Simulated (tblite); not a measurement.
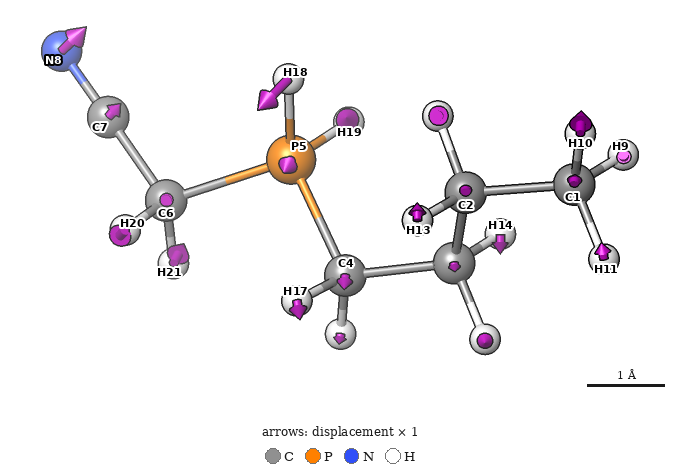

A relaxation of C₆H₁₃NP (charge +1). The starting structure is drawn; purple arrows show the displacements, at their true length. The two geometries are superimposed by the best rigid fit.

The picture is a ball-and-stick view, seen at a tilt.

Computed with GFN2-xTB geometry optimisation, gas phase (tblite 0.8.0). 

What did the optimiser do to the structure, and how much energy did it gain?

The atom that moves furthest after the best rigid fit is an H atom (0.70 Å). Largest moves by element: H 0.70 Å, N 0.54 Å, P 0.34 Å, C 0.27 Å. Some distances before and after: H–P 1.412 → 1.374 Å, C–N 1.162 → 1.139 Å, C–H 1.116 → 1.093 Å, C–C 1.511 → 1.533 Å. Bond angles that change, for instance: C–P–C 102.3° → 111.4°, C–P–H 112.7° → 106.8°, C–P–H 112.2° → 107.5°. After 122 geometry steps the energy has fallen by 5.21 kcal/mol. The run took 0.92 s on 1 thread of Arm Neoverse V1, with other jobs on the host.
